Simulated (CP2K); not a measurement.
# NEXAFS of chloropyrazine from linear-response TDDFT, part 2 of 2

Wanted: line positions and strengths at the Cl L₂,₃ edge of chloropyrazine.

CP2K 2026.2; core excitations of chloropyrazine by linear-response TDDFT with core-valence separation.

So far. Step 2 (Geometry): The optimisation converged. Bond lengths (Å): Cl1–C2 1.746, C2–C3 1.404, C2–N7 1.325, C3–N4 1.337, N4–C5 1.345, C5–C6 1.394, C6–N7 1.346, C–H 1.091. Step 4 (GW2X correction, Cl L₂,₃ edge): The lowest line over the strength cut lies at 202.98 eV, against 199.39 eV (PBEh(45%), aug-pc-1).

**5. Another functional, Cl L₂,₃ edge**

Level of this step: core excitations by linear-response TDDFT with core-valence separation, all-electron GAPW, PBE0, spin-orbit coupling (CP2K).

Changed: functional from PBEh(45%) to PBE0.

run.inp

```
&GLOBAL
  PROJECT mol
  RUN_TYPE ENERGY
  PRINT_LEVEL LOW
  PREFERRED_DIAG_LIBRARY SCALAPACK
&END GLOBAL
&FORCE_EVAL
  &DFT
    BASIS_SET_FILE_NAME EMSL_BASIS_SETS
    POTENTIAL_FILE_NAME POTENTIAL
    AUTO_BASIS RI_XAS MEDIUM
    CHARGE 0
    &MGRID
      CUTOFF 300
      REL_CUTOFF 50
      NGRIDS 5
    &END MGRID
    &QS
      METHOD GAPW
    &END QS
    &POISSON
      PERIODIC NONE
      PSOLVER WAVELET
    &END POISSON
    &SCF
      SCF_GUESS ATOMIC
      EPS_SCF 1.0E-07
      MAX_SCF 60
    &END SCF
    &RELATIVISTIC
      METHOD ZORA
      ZORA_TYPE MP
      TRANSFORMATION ATOM
    &END RELATIVISTIC
    &XC
      &XC_FUNCTIONAL
        &HYB_GGA_XC_PBEH
        &END HYB_GGA_XC_PBEH
      &END XC_FUNCTIONAL
      &HF
        FRACTION 0.25
        &MEMORY
          MAX_MEMORY 4800
        &END MEMORY
      &END HF
    &END XC
    &XAS_TDP
      &DONOR_STATES
        DEFINE_EXCITED BY_INDEX
        ATOM_LIST 1
        STATE_TYPES 2p
        N_SEARCH 11
        LOCALIZE
      &END DONOR_STATES
      TAMM_DANCOFF T
      N_EXCITED 16
      EXCITATIONS RCS_SINGLET
      EXCITATIONS RCS_TRIPLET
      SOC
      GRID Cl 150 200
      &KERNEL
        RI_REGION 3
        &XC_FUNCTIONAL
          &HYB_GGA_XC_PBEH
          &END HYB_GGA_XC_PBEH
        &END XC_FUNCTIONAL
        &EXACT_EXCHANGE
          FRACTION 0.25
        &END EXACT_EXCHANGE
      &END KERNEL
    &END XAS_TDP
    &LOCALIZE
    &END LOCALIZE
  &END DFT
  &SUBSYS
    &CELL
      ABC 13 13 13
      PERIODIC NONE
    &END CELL
    &TOPOLOGY
      &CENTER_COORDINATES
      &END CENTER_COORDINATES
    &END TOPOLOGY
    &COORD
      Cl    2.569827   -1.552264   -0.094721
      C     1.062366   -0.671891   -0.044250
      C     1.087397    0.714444    0.179012
      N    -0.049002    1.416217    0.230248
      C    -1.193619    0.732692    0.051661
      C    -1.197735   -0.642918   -0.176186
      N    -0.057819   -1.356766   -0.220551
      H     2.028829    1.250526    0.311992
      H    -2.122638    1.304502    0.092787
      H    -2.127605   -1.194542   -0.329992
    &END COORD
    &KIND Cl
      BASIS_SET aug-pc-1
      POTENTIAL ALL
    &END KIND
    &KIND C
      BASIS_SET aug-pc-1
      POTENTIAL ALL
    &END KIND
    &KIND N
      BASIS_SET aug-pc-1
      POTENTIAL ALL
    &END KIND
    &KIND H
      BASIS_SET aug-pc-1
      POTENTIAL ALL
    &END KIND
  &END SUBSYS
&END FORCE_EVAL
```

Started as:

```bash
OMP_NUM_THREADS=2 cp2k.psmp -i run.inp -o run.out
```

Numbers of over 12 decimals in the logs are rounded to 6 here.

Log:

```text
 [... SCF ...]
 Total energy:                                              -725.617767
 [...]
  # Start of calculations for donor state of type 2p for atom   1 of kind Cl
    The following localized MO(s) have been associated with the donor state(s)
    based on the overlap with the components of a minimal STO basis:
                                             Spin   MO index     overlap(sum)
                                                1          9          1.51682
[...]
1        11      1.001
    Calculations done:
    First singlet XAS excitation energy (eV):                195.036333
    First triplet XAS excitation energy (eV):                195.027386
    First SOC XAS excitation energy (eV):                    194.504239
  !===========================================================================!
  !     End of TDDFPT driven X-rays absorption spectroscopy calculations      !
  !===========================================================================!
 ENERGY| Total FORCE_EVAL ( QS ) energy [hartree]           -725.617767
```

Elapsed: 78 s, on 2 threads of Arm Neoverse V1, shared host; peak memory 2 GiB.

The lowest line over the strength cut lies at 195.17 eV, against 199.39 eV (PBEh(45%), aug-pc-1).

**6. GW2X on another functional, Cl L₂,₃ edge**

Changed: functional from PBEh(45%) to PBE0 and GW2X switched on. The orbitals of the earlier run with this functional and basis are copied in, so most of the SCF is skipped.

run.inp

```
&GLOBAL
  PROJECT mol
  RUN_TYPE ENERGY
  PRINT_LEVEL LOW
  PREFERRED_DIAG_LIBRARY SCALAPACK
&END GLOBAL
&FORCE_EVAL
  &DFT
    BASIS_SET_FILE_NAME EMSL_BASIS_SETS
    POTENTIAL_FILE_NAME POTENTIAL
    AUTO_BASIS RI_XAS MEDIUM
    CHARGE 0
    &MGRID
      CUTOFF 300
      REL_CUTOFF 50
      NGRIDS 5
    &END MGRID
    &QS
      METHOD GAPW
    &END QS
    &POISSON
      PERIODIC NONE
      PSOLVER WAVELET
    &END POISSON
    &SCF
      SCF_GUESS RESTART
      EPS_SCF 1.0E-07
      MAX_SCF 60
    &END SCF
    &RELATIVISTIC
      METHOD ZORA
      ZORA_TYPE MP
      TRANSFORMATION ATOM
    &END RELATIVISTIC
    &XC
      &XC_FUNCTIONAL
        &HYB_GGA_XC_PBEH
        &END HYB_GGA_XC_PBEH
      &END XC_FUNCTIONAL
      &HF
        FRACTION 0.25
        &MEMORY
          MAX_MEMORY 4800
        &END MEMORY
      &END HF
    &END XC
    &XAS_TDP
      &DONOR_STATES
        DEFINE_EXCITED BY_INDEX
        ATOM_LIST 1
        STATE_TYPES 2p
        N_SEARCH 11
        LOCALIZE
      &END DONOR_STATES
      TAMM_DANCOFF T
      N_EXCITED 16
      EXCITATIONS RCS_SINGLET
      EXCITATIONS RCS_TRIPLET
      SOC
      GRID Cl 150 200
      &KERNEL
        RI_REGION 3
        &XC_FUNCTIONAL
          &HYB_GGA_XC_PBEH
          &END HYB_GGA_XC_PBEH
        &END XC_FUNCTIONAL
        &EXACT_EXCHANGE
          FRACTION 0.25
        &END EXACT_EXCHANGE
      &END KERNEL
      &GW2X
      &END GW2X
    &END XAS_TDP
    &LOCALIZE
    &END LOCALIZE
  &END DFT
  &SUBSYS
    &CELL
      ABC 13 13 13
      PERIODIC NONE
    &END CELL
    &TOPOLOGY
      &CENTER_COORDINATES
      &END CENTER_COORDINATES
    &END TOPOLOGY
    &COORD
      Cl    2.569827   -1.552264   -0.094721
      C     1.062366   -0.671891   -0.044250
      C     1.087397    0.714444    0.179012
      N    -0.049002    1.416217    0.230248
      C    -1.193619    0.732692    0.051661
      C    -1.197735   -0.642918   -0.176186
      N    -0.057819   -1.356766   -0.220551
      H     2.028829    1.250526    0.311992
      H    -2.122638    1.304502    0.092787
      H    -2.127605   -1.194542   -0.329992
    &END COORD
    &KIND Cl
      BASIS_SET aug-pc-1
      POTENTIAL ALL
    &END KIND
    &KIND C
      BASIS_SET aug-pc-1
      POTENTIAL ALL
    &END KIND
    &KIND N
      BASIS_SET aug-pc-1
      POTENTIAL ALL
    &END KIND
    &KIND H
      BASIS_SET aug-pc-1
      POTENTIAL ALL
    &END KIND
  &END SUBSYS
&END FORCE_EVAL
```

Log:

```text
 [... SCF ...]
 Total energy:                                              -725.617767
 [...]
  # Start of calculations for donor state of type 2p for atom   1 of kind Cl
    The following localized MO(s) have been associated with the donor state(s)
    based on the overlap with the components of a minimal STO basis:
                                             Spin   MO index     overlap(sum)
                                                1          9          1.51682
[...]
First SOC XAS excitation energy (eV):                    203.913170
    Ionization potentials for XPS (GW2X + SOC):              208.748748
                                                             207.366875
                                                             207.209961
  !===========================================================================!
  !     End of TDDFPT driven X-rays absorption spectroscopy calculations      !
  !===========================================================================!
 ENERGY| Total FORCE_EVAL ( QS ) energy [hartree]           -723.688987
```

Wall time 28 s (2 threads); peak memory 2.1 GiB; 48 s of CPU time.

The closing ENERGY line (-723.689 Ha) differs from the SCF total energy (-725.618 Ha); it is printed after the GW2X step and isn't used here.

The lowest line over the strength cut lies at 204.65 eV, against 199.39 eV (PBEh(45%), aug-pc-1).

Core ionisation energies at this level: Cl1 207.21/207.37/208.75 eV; the 2p½ level lies 1.46 eV above the 2p3/2 pair.

**7. Another basis, Cl L₂,₃ edge**

Changed: basis from aug-pc-1 to pc-1.

run.inp

```
&GLOBAL
  PROJECT mol
  RUN_TYPE ENERGY
  PRINT_LEVEL LOW
  PREFERRED_DIAG_LIBRARY SCALAPACK
&END GLOBAL
&FORCE_EVAL
  &DFT
    BASIS_SET_FILE_NAME EMSL_BASIS_SETS
    POTENTIAL_FILE_NAME POTENTIAL
    AUTO_BASIS RI_XAS MEDIUM
    CHARGE 0
    &MGRID
      CUTOFF 300
      REL_CUTOFF 50
      NGRIDS 5
    &END MGRID
    &QS
      METHOD GAPW
    &END QS
    &POISSON
      PERIODIC NONE
      PSOLVER WAVELET
    &END POISSON
    &SCF
      SCF_GUESS ATOMIC
      EPS_SCF 1.0E-07
      MAX_SCF 60
    &END SCF
    &RELATIVISTIC
      METHOD ZORA
      ZORA_TYPE MP
      TRANSFORMATION ATOM
    &END RELATIVISTIC
    &XC
      &XC_FUNCTIONAL
        &HYB_GGA_XC_PBEH
          _BETA 0.45
        &END HYB_GGA_XC_PBEH
      &END XC_FUNCTIONAL
      &HF
        FRACTION 0.45
        &MEMORY
          MAX_MEMORY 4800
        &END MEMORY
      &END HF
    &END XC
    &XAS_TDP
      &DONOR_STATES
        DEFINE_EXCITED BY_INDEX
        ATOM_LIST 1
        STATE_TYPES 2p
        N_SEARCH 11
        LOCALIZE
      &END DONOR_STATES
      TAMM_DANCOFF T
      N_EXCITED 16
      EXCITATIONS RCS_SINGLET
      EXCITATIONS RCS_TRIPLET
      SOC
      GRID Cl 150 200
      &KERNEL
        RI_REGION 3
        &XC_FUNCTIONAL
          &HYB_GGA_XC_PBEH
            _BETA 0.45
          &END HYB_GGA_XC_PBEH
        &END XC_FUNCTIONAL
        &EXACT_EXCHANGE
          FRACTION 0.45
        &END EXACT_EXCHANGE
      &END KERNEL
    &END XAS_TDP
    &LOCALIZE
    &END LOCALIZE
  &END DFT
  &SUBSYS
    &CELL
      ABC 13 13 13
      PERIODIC NONE
    &END CELL
    &TOPOLOGY
      &CENTER_COORDINATES
      &END CENTER_COORDINATES
    &END TOPOLOGY
    &COORD
      Cl    2.569827   -1.552264   -0.094721
      C     1.062366   -0.671891   -0.044250
      C     1.087397    0.714444    0.179012
      N    -0.049002    1.416217    0.230248
      C    -1.193619    0.732692    0.051661
      C    -1.197735   -0.642918   -0.176186
      N    -0.057819   -1.356766   -0.220551
      H     2.028829    1.250526    0.311992
      H    -2.122638    1.304502    0.092787
      H    -2.127605   -1.194542   -0.329992
    &END COORD
    &KIND Cl
      BASIS_SET pc-1
      POTENTIAL ALL
    &END KIND
    &KIND C
      BASIS_SET pc-1
      POTENTIAL ALL
    &END KIND
    &KIND N
      BASIS_SET pc-1
      POTENTIAL ALL
    &END KIND
    &KIND H
      BASIS_SET pc-1
      POTENTIAL ALL
    &END KIND
  &END SUBSYS
&END FORCE_EVAL
```

Log:

```text
 [... SCF ...]
 Total energy:                                              -725.624852
 [...]
  # Start of calculations for donor state of type 2p for atom   1 of kind Cl
    The following localized MO(s) have been associated with the donor state(s)
    based on the overlap with the components of a minimal STO basis:
                                             Spin   MO index     overlap(sum)
                                                1          9          1.52101
[...]
1        11      1.000
    Calculations done:
    First singlet XAS excitation energy (eV):                200.050263
    First triplet XAS excitation energy (eV):                199.785741
    First SOC XAS excitation energy (eV):                    199.265670
  !===========================================================================!
  !     End of TDDFPT driven X-rays absorption spectroscopy calculations      !
  !===========================================================================!
 ENERGY| Total FORCE_EVAL ( QS ) energy [hartree]           -725.624852
```

The job ended after 50 s (2 threads; peak memory 1.3 GiB; 78 s of CPU time).

The lowest line over the strength cut lies at 199.43 eV, against 199.39 eV (PBEh(45%), aug-pc-1).

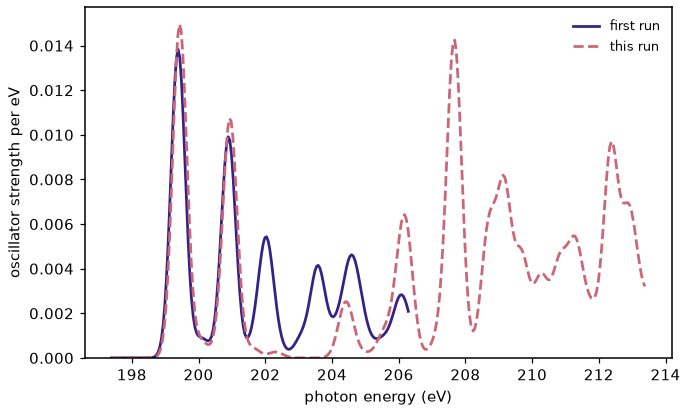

This run beside the first.

**8. A changed run, Cl L₂,₃ edge**

In this try the input is made faulty on purpose, to show what that does.

run.inp

```
&GLOBAL
  PROJECT mol
  RUN_TYPE ENERGY
  PRINT_LEVEL LOW
  PREFERRED_DIAG_LIBRARY SCALAPACK
&END GLOBAL
&FORCE_EVAL
  &DFT
    BASIS_SET_FILE_NAME EMSL_BASIS_SETS
    POTENTIAL_FILE_NAME POTENTIAL
    AUTO_BASIS RI_XAS MEDIUM
    CHARGE 0
    &MGRID
      CUTOFF 300
      REL_CUTOFF 50
      NGRIDS 5
    &END MGRID
    &QS
      METHOD GAPW
    &END QS
    &POISSON
      PERIODIC NONE
      PSOLVER WAVELET
    &END POISSON
    &SCF
      SCF_GUESS ATOMIC
      EPS_SCF 1.0E-07
      MAX_SCF 60
    &END SCF
    &RELATIVISTIC
      METHOD ZORA
      ZORA_TYPE MP
      TRANSFORMATION ATOM
    &END RELATIVISTIC
    &XC
      &XC_FUNCTIONAL
        &HYB_GGA_XC_PBEH
          _BETA 0.45
        &END HYB_GGA_XC_PBEH
      &END XC_FUNCTIONAL
      &HF
        FRACTION 0.45
        &MEMORY
          MAX_MEMORY 4800
        &END MEMORY
      &END HF
    &END XC
    &XAS_TDP
      &DONOR_STATES
        DEFINE_EXCITED BY_INDEX
        ATOM_LIST 1
        STATE_TYPES 2p
        N_SEARCH 11
        LOCALIZE
      &END DONOR_STATES
      TAMM_DANCOFF T
      N_EXCITED 16
      EXCITATIONS RCS_SINGLET
      EXCITATIONS RCS_TRIPLET
      SOC
      GRID Cl 150 200
      &KERNEL
        RI_REGION 3
        &XC_FUNCTIONAL
          &HYB_GGA_XC_PBEH
            _BETA 0.45
          &END HYB_GGA_XC_PBEH
        &END XC_FUNCTIONAL
        &EXACT_EXCHANGE
          FRACTION 0.45
        &END EXACT_EXCHANGE
      &END KERNEL
    &END XAS_TDP
    &LOCALIZE
    &END LOCALIZE
  &END DFT
  &SUBSYS
    &CELL
      ABC 7 7 7
      PERIODIC NONE
    &END CELL
    &TOPOLOGY
      &CENTER_COORDINATES
      &END CENTER_COORDINATES
    &END TOPOLOGY
    &COORD
      Cl    2.569827   -1.552264   -0.094721
      C     1.062366   -0.671891   -0.044250
      C     1.087397    0.714444    0.179012
      N    -0.049002    1.416217    0.230248
      C    -1.193619    0.732692    0.051661
      C    -1.197735   -0.642918   -0.176186
      N    -0.057819   -1.356766   -0.220551
      H     2.028829    1.250526    0.311992
      H    -2.122638    1.304502    0.092787
      H    -2.127605   -1.194542   -0.329992
    &END COORD
    &KIND Cl
      BASIS_SET aug-pc-1
      POTENTIAL ALL
    &END KIND
    &KIND C
      BASIS_SET aug-pc-1
      POTENTIAL ALL
    &END KIND
    &KIND N
      BASIS_SET aug-pc-1
      POTENTIAL ALL
    &END KIND
    &KIND H
      BASIS_SET aug-pc-1
      POTENTIAL ALL
    &END KIND
  &END SUBSYS
&END FORCE_EVAL
```

Log:

```text
[banner, memory and clock lines left out]
 [... set-up lines ...]
 [... banner ...]
 TOTAL NUMBERS AND MAXIMUM NUMBERS
  Total number of            - Atomic kinds:                                   4
                             - Atoms:                                         10
                             - Shell sets:                                    71
                             - Shells:                                        80
                             - Primitive Cartesian functions:                134
                             - Cartesian basis functions:                    206
                             - Spherical basis functions:                    192
  Maximum angular momentum of the orbital basis functions:                     2
 SCF PARAMETERS         Density guess:                                    ATOMIC
                        max_scf:                                              60
                        max_scf_history:                                       0
                        max_diis:                                              4
                        eps_scf:                                        1.00E-07
                        eps_scf_history:                                0.00E+00
                        eps_diis:                                       1.00E-01
                        eps_eigval:                                     1.00E-05
                        level_shift [a.u.]:                             0.000000
                        Mixing method:                           DIRECT_P_MIXING
                        No outer SCF
 Extrapolation method: initial_guess
 Number of electrons:                                                         58
 Number of occupied orbitals:                                                 29
 Number of molecular orbitals:                                                29
 Number of orbital functions:                                                192
 Number of independent orbital functions:                                    192
 SCF WAVEFUNCTION OPTIMIZATION
  Step     Update method      Time    Convergence         Total energy    Change
 *** WARNING in pw/ps_wavelet_methods.F:234 :: Density non-zero on the ***
 *** edges of the unit cell: wrong results in WAVELET solver           ***
     1 P_Mix/Diag. 0.40E+00   15.1   486.83197842      -727.7562605049 -7.28E+02
 *** WARNING in pw/ps_wavelet_methods.F:234 :: Density non-zero on the ***
 *** edges of the unit cell: wrong results in WAVELET solver           ***
     2 P_Mix/Diag. 0.40E+00    1.4   380.13127870      -726.9319532565  8.24E-01
 *** WARNING in pw/ps_wavelet_methods.F:234 :: Density non-zero on the ***
 *** edges of the unit cell: wrong results in WAVELET solver           ***
     3 P_Mix/Diag. 0.40E+00    1.4    98.67940316      -726.5591556526  3.73E-01
 *** WARNING in pw/ps_wavelet_methods.F:234 :: Density non-zero on the ***
 *** edges of the unit cell: wrong results in WAVELET solver           ***
     4 P_Mix/Diag. 0.40E+00    1.4   171.90520885      -726.4428691307  1.16E-01
[...]
*** WARNING in pw/ps_wavelet_methods.F:234 :: Density non-zero on the ***
 *** edges of the unit cell: wrong results in WAVELET solver           ***
    59 P_Mix/Diag. 0.40E+00    1.4    94.24448877      -726.1416200501  6.10E-02
 *** WARNING in pw/ps_wavelet_methods.F:234 :: Density non-zero on the ***
 *** edges of the unit cell: wrong results in WAVELET solver           ***
    60 P_Mix/Diag. 0.40E+00    1.4    94.24468593      -726.2026022246 -6.10E-02
  Leaving inner SCF loop after reaching    60 steps.
  Electronic density on regular grids:        -40.3181925369       17.6818074631
  Core density on regular grids:               58.0000000000       -0.0000000000
  Hard and soft densities (Lebedev):         -662.9577264749     -645.2759185320
  Total Rho_soft + Rho1_hard - Rho1_soft      -58.0000004797
  Total charge density (r-space):              -0.0000004797
  Total Rho_soft + Rho0_soft (g-space):        -0.0000010502
  Overlap energy of the core charge distribution:               6.44665e-06
  Self energy of the core charge distribution:               -415.123988
  Core Hamiltonian energy:                                   -311.590570
  Hartree energy:                                             135.991302
  Exchange-correlation energy:                                -11.501496
  Hartree-Fock Exchange energy:                               -27.675735
  GAPW| Exc from hard and soft atomic rho1:                   -24.681426
  GAPW| local Eh = 1 center integrals:                        -71.620696
  Total energy:                                              -726.202602
 *******************************************************************************
 *   ___                                                                       *
 *  /   \                                                                      *
 * [ABORT]                                                                     *
 *  \___/     SCF run NOT converged. To continue the calculation regardless,   *
 *    |             please set the keyword IGNORE_CONVERGENCE_FAILURE.         *
 *  O/|                                                                        *
 * /| |                                                                        *
 * / \                                                            qs_scf.F:702 *
 *******************************************************************************
```

Elapsed: 98 s, on 2 threads; peak memory 1.1 GiB.

No converged result was reached; the numbers in the log don't describe the system.

The fault put into the input: the box is far too small for the diffuse states.

**9. The Cl L₂,₃ edge level by level**

```
           level  exact exchange (%)  Cl1 (eV)
            PBE0                  25     195.3
       PBEh(45%)                  45     199.4
     PBE0 + GW2X                  25     204.7
PBEh(45%) + GW2X                  45     203.0
```

First maxima of the broadened partial spectra.

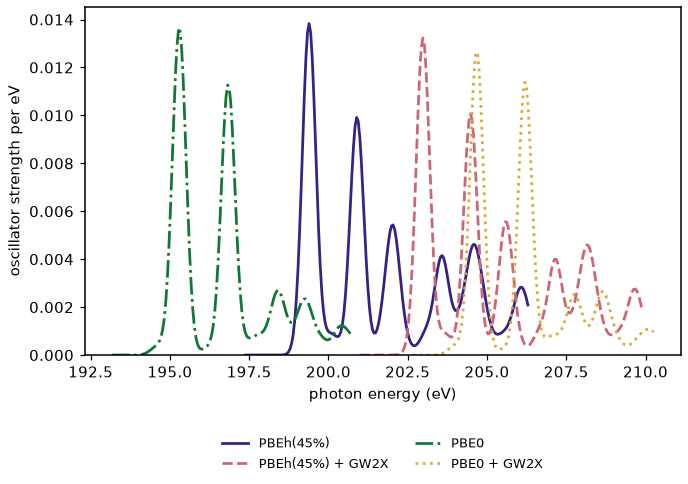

The spectrum at each level.

**10. What came out**

| Property | Result |
| --- | --- |
| Cl L₂,₃ edge, leading lines, PBEh(45%) + GW2X | Cl1 202.98 eV |

What this shows: Lines are vertical, at one geometry, with no vibrational structure. GW2X ionisation energies and lines can be off by 1 to 2 eV either way, and a good line position may hide errors that cancel. Rydberg lines, and the discretised continuum above threshold, depend on the basis and the box.

[Banner, clock and machine lines of the logs are left out without a mark of their own.]

[Logs are printed without paths, hosts, clocks, repeated set-up lines and the standing remarks that a program may print on its own settings, such as how far it seeks lower states.]

[Hosts, paths, dates, database ids (printed as entryN), source tags and the programs' standing remarks are cut or masked in the printed files.]
